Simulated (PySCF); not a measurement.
**C2H8AlBrS: core binding energies at several levels of theory**

How much do the core binding energies of C2H8AlBrS (`C[S+](C)[AlH2-][Br]`) depend on the level of theory, and what does each level cost?

The runs use PySCF 2.14.0, with density-fitted response routines of our own; the level of theory stands in each step. All values are computed, except where a source is named. Atoms are numbered from 0 throughout.

## (1) Starting geometry

13 atoms, charge 0, multiplicity 1; geometry from: GFN2-xTB. The atoms were then displaced at random by about 0.01 Å, so the start is not that level's minimum.

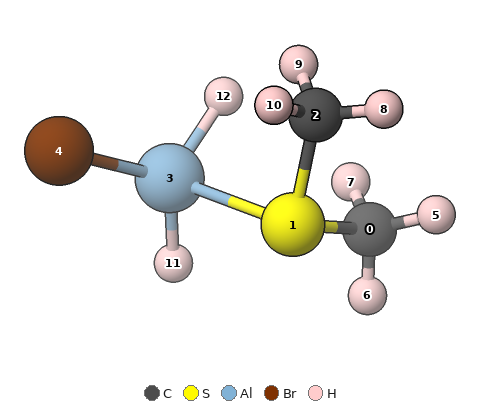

The starting geometry (carbon dark grey, sulfur yellow, aluminium light blue, bromine brown, hydrogen pink), atoms numbered.

## (2) Geometry optimisation at PBE0-D3(BJ)/def2-SVP

Job settings and geometry (Å):

```
{"job": {"xc": "PBE0", "basis": "def2-SVP", "d3": "d3bj", "grid": 1, "shake": 0.01, "kind": "geom"}, "charge": 0, "multiplicity": 1}
C     -1.027630    -1.333610    -0.113720
S     -0.372150     0.103730    -1.019080
C     -0.831130     1.457790     0.100040
Al     1.923380    -0.279080    -0.044480
Br     3.070950     1.488400    -0.789670
H     -2.104620    -1.123140     0.075440
H     -0.923410    -2.175550    -0.762990
H     -0.483950    -1.457650     0.806510
H     -1.890000     1.467720     0.261290
H     -0.304520     1.335930     1.074970
H     -0.503440     2.382500    -0.355640
H      2.078600    -1.677130    -0.671460
H      1.373740    -0.206790     1.428450
```

The run is started by

```bash
OMP_NUM_THREADS=1 python probes_run.py task.json out
```

The driver reads the jobs from task.json and runs them one after another.

The log of the run:

```text
step   0  E = -3294.65555393  max force = 0.029493
step   1  E = -3294.66169771  max force = 0.004816
step   2  E = -3294.66228998  max force = 0.002297
step   3  E = -3294.66284324  max force = 0.004507
step   4  E = -3294.66304753  max force = 0.001446
step   5  E = -3294.66322336  max force = 0.001357
step   6  E = -3294.66340224  max force = 0.002829
step   7  E = -3294.66347010  max force = 0.002617
step   8  E = -3294.66348053  max force = 0.001078
step   9  E = -3294.66345057  max force = 0.001492
step  10  E = -3294.66347937  max force = 0.001521
step  11  E = -3294.66350275  max force = 0.000764
step  12  E = -3294.66353672  max force = 0.000530
step  13  E = -3294.66358037  max force = 0.000397
step  14  E = -3294.66362809  max force = 0.000471
step  15  E = -3294.66366298  max force = 0.000538
step  16  E = -3294.66366640  max force = 0.000545
step  17  E = -3294.66366865  max force = 0.000541
optimisation converged
```

Wall time 2.8 min (1 thread of Arm Neoverse V1, shared host); peak memory 0.56 GiB.

Relaxation path:

| step | energy from step 0 (eV) | largest force component (eV/Å) |
| --- | --- | --- |
| 0 | 0.0000 | 1.5166 |
| 1 | -0.1672 | 0.2476 |
| 2 | -0.1833 | 0.1181 |
| 3 | -0.1984 | 0.2318 |
| 4 | -0.2039 | 0.0744 |
| 5 | -0.2087 | 0.0698 |
| 6 | -0.2136 | 0.1455 |
| 7 | -0.2154 | 0.1346 |
| 8 | -0.2157 | 0.0554 |
| 9 | -0.2149 | 0.0767 |
| 10 | -0.2157 | 0.0782 |
| 11 | -0.2163 | 0.0393 |
| 12 | -0.2172 | 0.0273 |
| 13 | -0.2184 | 0.0204 |
| 14 | -0.2197 | 0.0242 |
| 15 | -0.2207 | 0.0277 |
| 16 | -0.2208 | 0.0280 |
| 17 | -0.2208 | 0.0278 |

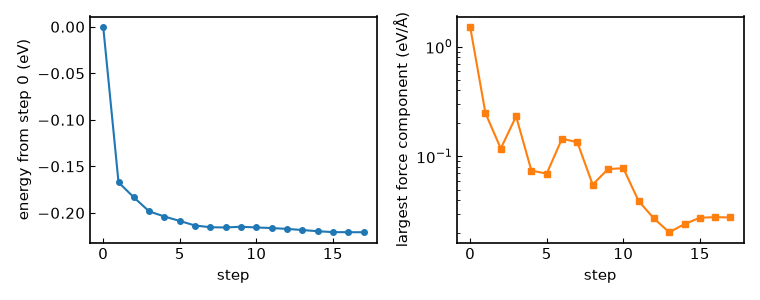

Energy and largest force along the relaxation.

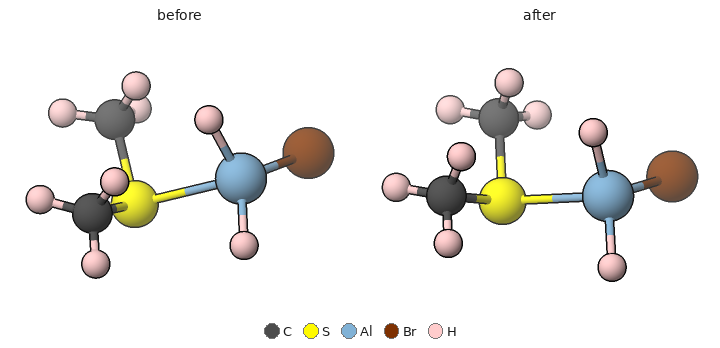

Before and after, at one scale.

Close pairs (by a distance rule), those that changed most:

```
   bond  before (Å)  after (Å)  change (Å)
Al3–Br4       2.235      2.307      +0.072
 S1–Al3       2.523      2.452      -0.072
Al3–H11       1.540      1.590      +0.050
  C0–H6       1.068      1.098      +0.030
  C2–H8       1.071      1.098      +0.027
Al3–H12       1.574      1.599      +0.025
  C0–H7       1.076      1.100      +0.024
 C2–H10       1.082      1.098      +0.017
```

The next job starts from the end point, and lists it.

| at the end point | value |
| --- | --- |
| point group (found at 0.08 Å tolerance) | C1 |
| rotational constants (GHz, main isotopes) | 3.899, 0.880, 0.775 |
| dipole moment (D) | 5.82 |

## (3) Core holes by ΔSCF: SCAN, X2C

Job settings and geometry (Å):

```
{"job": {"kind": "xps"}, "charge": 0, "multiplicity": 1}
C     -1.347887    -1.118428     0.159594
S     -0.388465     0.009460    -0.872941
C     -0.551788     1.554846     0.045090
Al     1.891568    -0.623888    -0.232485
Br     2.951666     1.194976    -1.175743
H     -2.406014    -0.824224     0.145174
H     -1.242112    -2.119810    -0.279183
H     -0.957375    -1.123057     1.187449
H     -1.588227     1.912849    -0.016564
H     -0.242401     1.411377     1.090203
H      0.126092     2.271442    -0.438254
H      2.056284    -2.019823    -0.975746
H      1.703718    -0.542026     1.352861
```

With the program's defaults for keys left out, this is: delta-SCF UKS SCAN, pcX-2 on the ionised atom, pcseg-1 elsewhere, spin-free X2C.

The log of the run:

```text
ground state, core basis on atom 0 (C), 162 functions
  cycle   1  E = -3321.65626925  |g| = 3.72e-01
  cycle   2  E = -3321.65088732  |g| = 4.13e-01
  cycle   3  E = -3321.69610314  |g| = 7.52e-02
  cycle   4  E = -3321.69780345  |g| = 2.06e-02
  cycle   5  E = -3321.69791490  |g| = 5.17e-03
  cycle   6  E = -3321.69792703  |g| = 2.12e-03
  cycle   7  E = -3321.69792674  |g| = 6.76e-04
  cycle   8  E = -3321.69792814  |g| = 2.37e-04
  E(ground) = -3321.89360254 Eh
hole in C 1s of atom 0
  cycle   1  E = -3310.38715622  |g| = 1.50e+00
  cycle   2  E = -3303.52832504  |g| = 3.14e+00
  cycle   3  E = -3310.59900686  |g| = 6.75e-01
  cycle   4  E = -3310.86803576  |g| = 3.73e-01
  cycle   5  E = -3310.94889205  |g| = 1.36e-01
  cycle   6  E = -3310.95931129  |g| = 4.31e-02
  cycle   7  E = -3310.96046341  |g| = 9.96e-03
  cycle   8  E = -3310.96051890  |g| = 4.54e-03
  cycle   9  E = -3310.96053333  |g| = 2.04e-03
  cycle  10  E = -3310.96053854  |g| = 9.03e-04
  cycle  11  E = -3310.96053883  |g| = 4.31e-04
  E(ion) = -3311.15648171 Eh   <S^2> = 0.7747   hole on atom = 1.000   binding energy = 292.172 eV
ground state, core basis on atom 1 (S), 173 functions
  cycle   1  E = -3321.84942286  |g| = 4.05e-01
  cycle   2  E = -3321.84931344  |g| = 4.34e-02
  cycle   3  E = -3321.84878861  |g| = 6.04e-02
  cycle   4  E = -3321.84977501  |g| = 4.97e-03
  cycle   5  E = -3321.84977624  |g| = 1.49e-03
  cycle   6  E = -3321.84977794  |g| = 2.69e-04
  E(ground) = -3322.03146089 Eh
hole in S 1s of atom 1
  cycle   1  E = -3229.55383564  |g| = 5.08e+00
  cycle   2  E = -3224.74749873  |g| = 3.16e+00
  cycle   3  E = -3193.18365736  |g| = 5.82e+00
  cycle   4  E = -3229.47021189  |g| = 1.42e+00
  cycle   5  E = -3230.62140071  |g| = 4.65e-01
  cycle   6  E = -3230.70367050  |g| = 3.73e-01
  cycle   7  E = -3230.77162101  |g| = 6.45e-02
  cycle   8  E = -3230.77357246  |g| = 2.51e-02
  cycle   9  E = -3230.77387814  |g| = 7.53e-03
  cycle  10  E = -3230.77390676  |g| = 3.29e-03
  cycle  11  E = -3230.77391333  |g| = 7.38e-04
  cycle  12  E = -3230.77391089  |g| = 3.57e-04
  E(ion) = -3230.94681283 Eh   <S^2> = 0.7517   hole on atom = 1.000   binding energy = 2478.540 eV
hole in S 2p of atom 1
  cycle   1  E = -3315.11504604  |g| = 1.53e+00
  cycle   2  E = -3310.10994225  |g| = 2.52e+00
  cycle   3  E = -3314.89604396  |g| = 9.72e-01
  cycle   4  E = -3315.51747287  |g| = 2.33e-01
  cycle   5  E = -3315.53657011  |g| = 2.12e-01
  cycle   6  E = -3315.56071354  |g| = 2.29e-02
  cycle   7  E = -3315.56100882  |g| = 9.17e-03
  cycle   8  E = -3315.56106126  |g| = 3.45e-03
  cycle   9  E = -3315.56106527  |g| = 1.34e-03
  cycle  10  E = -3315.56106561  |g| = 6.35e-04
  cycle  11  E = -3315.56106604  |g| = 3.28e-04
  E(ion) = -3315.74923201 Eh   <S^2> = 0.7532   hole on atom = 1.001   binding energy = 170.948 eV
  2p3/2 = 170.713 eV   2p1/2 = 171.963 eV
ground state, core basis on atom 3 (Al), 173 functions
  cycle   1  E = -3321.76714115  |g| = 2.43e-01
  cycle   2  E = -3321.76702403  |g| = 5.34e-02
  cycle   3  E = -3321.76673424  |g| = 5.42e-02
  cycle   4  E = -3321.76748368  |g| = 1.06e-02
  cycle   5  E = -3321.76751162  |g| = 5.77e-04
  cycle   6  E = -3321.76751132  |g| = 2.11e-04
  E(ground) = -3321.92713999 Eh
hole in Al 1s of atom 3
  cycle   1  E = -3263.18419682  |g| = 3.97e+00
  cycle   2  E = -3263.11035452  |g| = 2.12e+00
  cycle   3  E = -3263.70681975  |g| = 8.01e-01
  cycle   4  E = -3264.11384152  |g| = 3.58e-01
  cycle   5  E = -3264.20061398  |g| = 5.14e-02
  cycle   6  E = -3264.20154757  |g| = 2.66e-02
  cycle   7  E = -3264.20195733  |g| = 1.13e-02
  cycle   8  E = -3264.20202714  |g| = 3.21e-03
  cycle   9  E = -3264.20203234  |g| = 7.56e-04
  cycle  10  E = -3264.20203362  |g| = 1.65e-04
  E(ion) = -3264.36302338 Eh   <S^2> = 0.7521   hole on atom = 1.000   binding energy = 1566.399 eV
hole in Al 2p of atom 3
  cycle   1  E = -3318.52408032  |g| = 1.08e+00
  cycle   2  E = -3318.27745977  |g| = 1.10e+00
  cycle   3  E = -3318.72952934  |g| = 3.38e-01
  cycle   4  E = -3318.81215295  |g| = 8.68e-02
  cycle   5  E = -3318.81647494  |g| = 2.23e-02
  cycle   6  E = -3318.81669497  |g| = 1.28e-02
  cycle   7  E = -3318.81678780  |g| = 3.38e-03
  cycle   8  E = -3318.81679585  |g| = 5.71e-04
  cycle   9  E = -3318.81679729  |g| = 2.59e-04
  E(ion) = -3318.98113087 Eh   <S^2> = 0.7525   hole on atom = 1.003   binding energy = 80.165 eV
  2p3/2 = 79.834 eV   2p1/2 = 80.319 eV
```

Wall time 39 s (1 thread of Arm Neoverse V1, shared host); peak memory 0.69 GiB.

Binding energies by hole, beside the orbital energy of the ground state; the difference holds orbital relaxation and, for a density functional, its self-interaction error:

```csv
hole,stands for,environment,ΔSCF (eV; 2p as the shell's mean),−ε (eV),⟨S²⟩
C1s on C0,"C0, C2",methyl carbon bonded to S,292.17,275.4,0.775
S1s on S1,S1,"sulfur bonded to 2 C, Al",2478.54,2416.5,0.752
S2p on S1,S1,"sulfur bonded to 2 C, Al",171.13,159.6,0.753
Al1s on Al3,Al3,"aluminium bonded to Br, S, 2 H",1566.40,1518.1,0.752
Al2p on Al3,Al3,"aluminium bonded to Br, S, 2 H",80.00,70.5,0.753
```

Each hole run stands for the others of its class of like atoms.

With the spin-orbit splitting: S1 2p3/2 170.71, 2p1/2 171.96 eV; Al3 2p3/2 79.83, 2p1/2 80.32 eV. The table gives each 2p level as the mean over the whole 2p shell (two parts 2p3/2, one part 2p1/2), which differs a little from the single hole in the log.

## (4) Core holes by ΔSCF: B3LYP, X2C

Same as in step 3 but for these lines:

```diff
@@ -1,2 +1,2 @@
-{"job": {"kind": "xps"}, "charge": 0, "multiplicity": 1}
+{"job": {"kind": "xps", "xc": "B3LYP"}, "charge": 0, "multiplicity": 1}
 C     -1.347887    -1.118428     0.159594
```

With the program's defaults for keys left out, this is: delta-SCF UKS B3LYP, pcX-2 on the ionised atom, pcseg-1 elsewhere, spin-free X2C.

The log of the run:

```text
ground state, core basis on atom 0 (C), 162 functions
  cycle   1  E = -3321.80401772  |g| = 3.23e-01
  cycle   2  E = -3321.80815727  |g| = 3.19e-01
  cycle   3  E = -3321.83626418  |g| = 4.69e-02
  cycle   4  E = -3321.83692653  |g| = 1.54e-02
  cycle   5  E = -3321.83699620  |g| = 3.40e-03
  cycle   6  E = -3321.83699757  |g| = 1.06e-03
  cycle   7  E = -3321.83699899  |g| = 1.66e-04
  E(ground) = -3321.84023558 Eh
hole in C 1s of atom 0
  cycle   1  E = -3310.53233555  |g| = 1.51e+00
  cycle   2  E = -3306.45708263  |g| = 2.69e+00
  cycle   3  E = -3310.81209479  |g| = 6.16e-01
  cycle   4  E = -3311.06850052  |g| = 2.32e-01
  cycle   5  E = -3311.09319992  |g| = 9.39e-02
  cycle   6  E = -3311.09755766  |g| = 2.10e-02
  cycle   7  E = -3311.09783998  |g| = 6.67e-03
  cycle   8  E = -3311.09786597  |g| = 2.67e-03
  cycle   9  E = -3311.09787339  |g| = 1.02e-03
  cycle  10  E = -3311.09787449  |g| = 3.47e-04
  E(ion) = -3311.10104238 Eh   <S^2> = 0.7620   hole on atom = 1.000   binding energy = 292.228 eV
ground state, core basis on atom 1 (S), 173 functions
  cycle   1  E = -3321.97541787  |g| = 2.22e-01
  cycle   2  E = -3321.97550607  |g| = 3.91e-02
  cycle   3  E = -3321.97552520  |g| = 2.67e-02
  cycle   4  E = -3321.97565535  |g| = 5.32e-03
  cycle   5  E = -3321.97566236  |g| = 1.09e-03
  cycle   6  E = -3321.97566313  |g| = 1.25e-04
  E(ground) = -3321.97906479 Eh
hole in S 1s of atom 1
  cycle   1  E = -3229.75982266  |g| = 5.14e+00
  cycle   2  E = -3225.14939362  |g| = 3.14e+00
  cycle   3  E = -3197.28534413  |g| = 5.08e+00
  cycle   4  E = -3230.27669884  |g| = 1.07e+00
  cycle   5  E = -3230.81952199  |g| = 4.68e-01
  cycle   6  E = -3230.94192505  |g| = 2.24e-01
  cycle   7  E = -3230.96839540  |g| = 4.24e-02
  cycle   8  E = -3230.96923889  |g| = 1.63e-02
  cycle   9  E = -3230.96937247  |g| = 3.63e-03
  cycle  10  E = -3230.96937797  |g| = 1.61e-03
  cycle  11  E = -3230.96937969  |g| = 2.36e-04
  E(ion) = -3230.97263790 Eh   <S^2> = 0.7516   hole on atom = 1.000   binding energy = 2476.411 eV
hole in S 2p of atom 1
  cycle   1  E = -3315.26737695  |g| = 1.53e+00
  cycle   2  E = -3313.51081224  |g| = 1.89e+00
  cycle   3  E = -3315.42695141  |g| = 6.33e-01
  cycle   4  E = -3315.69571641  |g| = 1.01e-01
  cycle   5  E = -3315.70068236  |g| = 7.80e-02
  cycle   6  E = -3315.70358659  |g| = 1.77e-02
  cycle   7  E = -3315.70375605  |g| = 4.19e-03
  cycle   8  E = -3315.70376792  |g| = 1.40e-03
  cycle   9  E = -3315.70376668  |g| = 3.46e-04
  E(ion) = -3315.70700358 Eh   <S^2> = 0.7519   hole on atom = 1.001   binding energy = 170.671 eV
  2p3/2 = 170.373 eV   2p1/2 = 171.603 eV
ground state, core basis on atom 3 (Al), 173 functions
  cycle   1  E = -3321.87981784  |g| = 1.38e-01
  cycle   2  E = -3321.87988992  |g| = 3.32e-02
  cycle   3  E = -3321.87993065  |g| = 2.03e-02
  cycle   4  E = -3321.88001211  |g| = 4.91e-03
  cycle   5  E = -3321.88001607  |g| = 4.40e-04
  E(ground) = -3321.88325242 Eh
hole in Al 1s of atom 3
  cycle   1  E = -3263.32381973  |g| = 4.02e+00
  cycle   2  E = -3263.41860163  |g| = 2.05e+00
  cycle   3  E = -3264.01710997  |g| = 6.91e-01
  cycle   4  E = -3264.29173191  |g| = 3.05e-01
  cycle   5  E = -3264.35489969  |g| = 3.44e-02
  cycle   6  E = -3264.35537012  |g| = 1.79e-02
  cycle   7  E = -3264.35557024  |g| = 4.01e-03
  cycle   8  E = -3264.35557810  |g| = 9.68e-04
  cycle   9  E = -3264.35557917  |g| = 2.02e-04
  E(ion) = -3264.35888024 Eh   <S^2> = 0.7519   hole on atom = 1.000   binding energy = 1565.318 eV
hole in Al 2p of atom 3
  cycle   1  E = -3318.64861456  |g| = 1.09e+00
  cycle   2  E = -3318.53485404  |g| = 9.95e-01
  cycle   3  E = -3318.88872957  |g| = 2.64e-01
  cycle   4  E = -3318.93665065  |g| = 6.15e-02
  cycle   5  E = -3318.93903807  |g| = 1.18e-02
  cycle   6  E = -3318.93912305  |g| = 3.90e-03
  cycle   7  E = -3318.93913110  |g| = 9.57e-04
  cycle   8  E = -3318.93913179  |g| = 3.25e-04
  E(ion) = -3318.94243160 Eh   <S^2> = 0.7520   hole on atom = 1.003   binding energy = 80.024 eV
  2p3/2 = 79.963 eV   2p1/2 = 80.400 eV
```

Wall time 60 s (1 thread of Arm Neoverse V1, shared host); peak memory 0.8 GiB.

The holes in one table. −ε is the ground-state orbital energy:

| hole | stands for | environment | ΔSCF (eV; 2p as the shell's mean) | −ε (eV) | ⟨S²⟩ |
| --- | --- | --- | --- | --- | --- |
| C1s on C0 | C0, C2 | methyl carbon bonded to S | 292.23 | 278.7 | 0.762 |
| S1s on S1 | S1 | sulfur bonded to 2 C, Al | 2476.41 | 2426.7 | 0.752 |
| S2p on S1 | S1 | sulfur bonded to 2 C, Al | 170.78 | 161.9 | 0.752 |
| Al1s on Al3 | Al3 | aluminium bonded to Br, S, 2 H | 1565.32 | 1527.2 | 0.752 |
| Al2p on Al3 | Al3 | aluminium bonded to Br, S, 2 H | 80.11 | 72.7 | 0.752 |

Each hole run stands for the others of its class of like atoms.

With the spin-orbit splitting: S1 2p3/2 170.37, 2p1/2 171.60 eV; Al3 2p3/2 79.96, 2p1/2 80.40 eV. The table gives each 2p level as the mean over the whole 2p shell (two parts 2p3/2, one part 2p1/2), which differs a little from the single hole in the log.

## (5) Core holes by ΔSCF: PBE0, X2C

Same as in step 4 but for these lines:

```diff
@@ -1,2 +1,2 @@
-{"job": {"kind": "xps", "xc": "B3LYP"}, "charge": 0, "multiplicity": 1}
+{"job": {"kind": "xps", "xc": "PBE0"}, "charge": 0, "multiplicity": 1}
 C     -1.347887    -1.118428     0.159594
```

With the program's defaults for keys left out, this is: delta-SCF UKS PBE0, pcX-2 on the ionised atom, pcseg-1 elsewhere, spin-free X2C.

The log of the run:

```text
ground state, core basis on atom 0 (C), 162 functions
  cycle   1  E = -3321.07426962  |g| = 2.81e-01
  cycle   2  E = -3321.08319670  |g| = 2.43e-01
  cycle   3  E = -3321.09993308  |g| = 3.68e-02
  cycle   4  E = -3321.10033529  |g| = 1.33e-02
  cycle   5  E = -3321.10038817  |g| = 2.61e-03
  cycle   6  E = -3321.10038863  |g| = 8.78e-04
  cycle   7  E = -3321.10038954  |g| = 1.29e-04
  E(ground) = -3321.10276353 Eh
hole in C 1s of atom 0
  cycle   1  E = -3309.81529496  |g| = 1.51e+00
  cycle   2  E = -3307.74545495  |g| = 2.14e+00
  cycle   3  E = -3310.13384376  |g| = 6.01e-01
  cycle   4  E = -3310.36429086  |g| = 1.76e-01
  cycle   5  E = -3310.37680465  |g| = 7.56e-02
  cycle   6  E = -3310.37968116  |g| = 1.64e-02
  cycle   7  E = -3310.37983149  |g| = 4.85e-03
  cycle   8  E = -3310.37984709  |g| = 1.91e-03
  cycle   9  E = -3310.37985118  |g| = 8.18e-04
  cycle  10  E = -3310.37985169  |g| = 2.52e-04
  E(ion) = -3310.38217758 Eh   <S^2> = 0.7658   hole on atom = 1.000   binding energy = 291.722 eV
ground state, core basis on atom 1 (S), 173 functions
  cycle   1  E = -3321.23978380  |g| = 2.77e-01
  cycle   2  E = -3321.23985406  |g| = 3.26e-02
  cycle   3  E = -3321.23984269  |g| = 2.63e-02
  cycle   4  E = -3321.23997638  |g| = 4.88e-03
  cycle   5  E = -3321.23998420  |g| = 8.88e-04
  cycle   6  E = -3321.23998429  |g| = 9.87e-05
  E(ground) = -3321.24263748 Eh
hole in S 1s of atom 1
  cycle   1  E = -3229.04515746  |g| = 5.13e+00
  cycle   2  E = -3227.77107255  |g| = 2.54e+00
  cycle   3  E = -3225.68787939  |g| = 2.12e+00
  cycle   4  E = -3230.20666076  |g| = 2.61e-01
  cycle   5  E = -3230.21219042  |g| = 2.51e-01
  cycle   6  E = -3230.25420743  |g| = 2.18e-02
  cycle   7  E = -3230.25442310  |g| = 7.20e-03
  cycle   8  E = -3230.25445157  |g| = 2.49e-03
  cycle   9  E = -3230.25445614  |g| = 8.72e-04
  cycle  10  E = -3230.25445617  |g| = 1.64e-04
  E(ion) = -3230.25697526 Eh   <S^2> = 0.7517   hole on atom = 1.000   binding energy = 2475.846 eV
hole in S 2p of atom 1
  cycle   1  E = -3314.53684853  |g| = 1.52e+00
  cycle   2  E = -3312.97036972  |g| = 1.78e+00
  cycle   3  E = -3314.71553632  |g| = 6.09e-01
  cycle   4  E = -3314.96406279  |g| = 1.02e-01
  cycle   5  E = -3314.97066096  |g| = 6.51e-02
  cycle   6  E = -3314.97265111  |g| = 1.58e-02
  cycle   7  E = -3314.97278102  |g| = 3.40e-03
  cycle   8  E = -3314.97278701  |g| = 1.21e-03
  cycle   9  E = -3314.97278788  |g| = 2.90e-04
  E(ion) = -3314.97528622 Eh   <S^2> = 0.7522   hole on atom = 1.001   binding energy = 170.543 eV
  2p3/2 = 170.241 eV   2p1/2 = 171.467 eV
ground state, core basis on atom 3 (Al), 173 functions
  cycle   1  E = -3321.14280551  |g| = 1.77e-01
  cycle   2  E = -3321.14286792  |g| = 2.39e-02
  cycle   3  E = -3321.14288257  |g| = 1.79e-02
  cycle   4  E = -3321.14295191  |g| = 2.45e-03
  cycle   5  E = -3321.14295780  |g| = 2.93e-04
  E(ground) = -3321.14537858 Eh
hole in Al 1s of atom 3
  cycle   1  E = -3262.61722447  |g| = 4.02e+00
  cycle   2  E = -3262.88360071  |g| = 1.89e+00
  cycle   3  E = -3263.39673571  |g| = 6.02e-01
  cycle   4  E = -3263.60511595  |g| = 2.54e-01
  cycle   5  E = -3263.64911667  |g| = 2.44e-02
  cycle   6  E = -3263.64935966  |g| = 1.19e-02
  cycle   7  E = -3263.64944437  |g| = 2.76e-03
  cycle   8  E = -3263.64945018  |g| = 6.46e-04
  cycle   9  E = -3263.64945235  |g| = 1.61e-04
  E(ion) = -3263.65192433 Eh   <S^2> = 0.7520   hole on atom = 1.000   binding energy = 1564.477 eV
hole in Al 2p of atom 3
  cycle   1  E = -3317.92383286  |g| = 1.09e+00
  cycle   2  E = -3317.88397309  |g| = 9.04e-01
  cycle   3  E = -3318.17438134  |g| = 2.34e-01
  cycle   4  E = -3318.21194546  |g| = 5.13e-02
  cycle   5  E = -3318.21362317  |g| = 8.73e-03
  cycle   6  E = -3318.21366898  |g| = 3.09e-03
  cycle   7  E = -3318.21367492  |g| = 8.29e-04
  cycle   8  E = -3318.21367532  |g| = 2.96e-04
  E(ion) = -3318.21614453 Eh   <S^2> = 0.7526   hole on atom = 1.004   binding energy = 79.709 eV
  2p3/2 = 79.646 eV   2p1/2 = 80.081 eV
```

Wall time 58 s (1 thread of Arm Neoverse V1, shared host); peak memory 0.73 GiB.

The holes in one table. −ε is the ground-state orbital energy:

| hole | stands for | environment | ΔSCF (eV; 2p as the shell's mean) | −ε (eV) | ⟨S²⟩ |
| --- | --- | --- | --- | --- | --- |
| C1s on C0 | C0, C2 | methyl carbon bonded to S | 291.72 | 280.1 | 0.766 |
| S1s on S1 | S1 | sulfur bonded to 2 C, Al | 2475.85 | 2431.4 | 0.752 |
| S2p on S1 | S1 | sulfur bonded to 2 C, Al | 170.65 | 163.1 | 0.752 |
| Al1s on Al3 | Al3 | aluminium bonded to Br, S, 2 H | 1564.48 | 1530.6 | 0.752 |
| Al2p on Al3 | Al3 | aluminium bonded to Br, S, 2 H | 79.79 | 73.4 | 0.753 |

Each hole run stands for the others of its class of like atoms.

With the spin-orbit splitting: S1 2p3/2 170.24, 2p1/2 171.47 eV; Al3 2p3/2 79.65, 2p1/2 80.08 eV. The table gives each 2p level as the mean over the whole 2p shell (two parts 2p3/2, one part 2p1/2), which differs a little from the single hole in the log.

(Part 1 of 3 ends here.)
